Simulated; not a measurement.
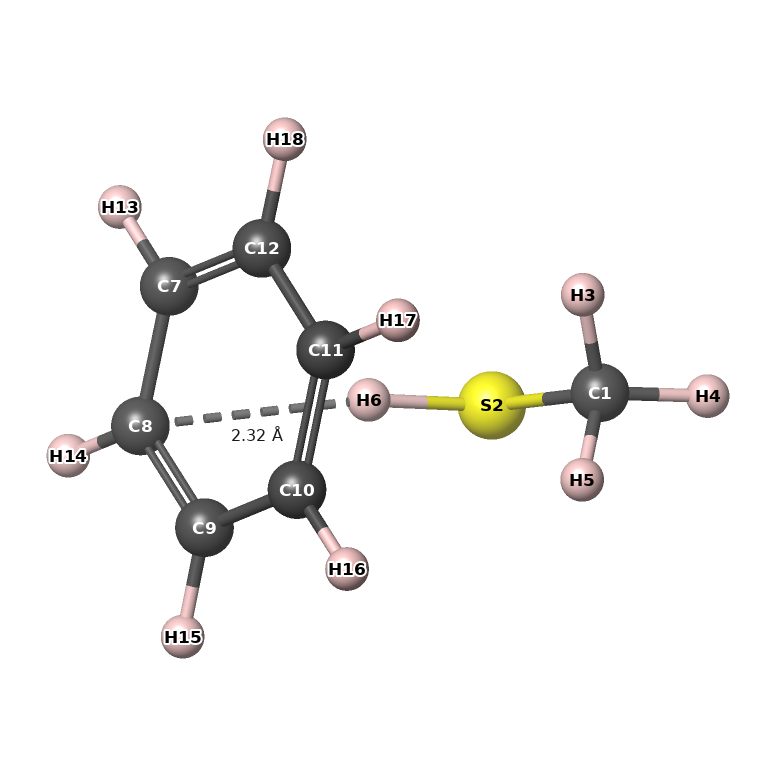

Two molecules or ions; the broken line marks their closest contact (measured against van der Waals radii). Geometry: a pair of rigid molecules at a changed separation. Program: an electronic-structure code.

### Which two species are they?

CH4S and C6H6 (`CS.c1ccccc1`).

Give the counterpoise-corrected interaction energy (kcal/mol, monomers kept as in the pair) with RHF-CCSD(T) (frozen core)/def2-TZVPPD; ωB97M-V/def2-TZVPPD; r2SCAN-D4/def2-TZVPPD; PBE0-D4/def2-TZVPPD; PBE-D4/def2-TZVPPD; B3LYP-D4/def2-TZVPPD.

```json
{"level": "RHF-CCSD(T) (frozen core)/def2-TZVPPD", "interaction energy (kcal/mol)": "−0.9"}
{"level": "ωB97M-V/def2-TZVPPD", "interaction energy (kcal/mol)": "−1.4"}
{"level": "r2SCAN-D4/def2-TZVPPD", "interaction energy (kcal/mol)": "−1.4"}
{"level": "PBE0-D4/def2-TZVPPD", "interaction energy (kcal/mol)": "−1.7"}
{"level": "PBE-D4/def2-TZVPPD", "interaction energy (kcal/mol)": "−1.7"}
{"level": "B3LYP-D4/def2-TZVPPD", "interaction energy (kcal/mol)": "−1.4"}
```

Timing: 18 timed runs behind this (inputs of 6 to 18 atoms) needed 16 to 44 s of wall time each (median 22 s), on one NVIDIA H100 GPU, with 4 threads (processor not recorded). Some GPUs were shared with other jobs. The program was a development build.
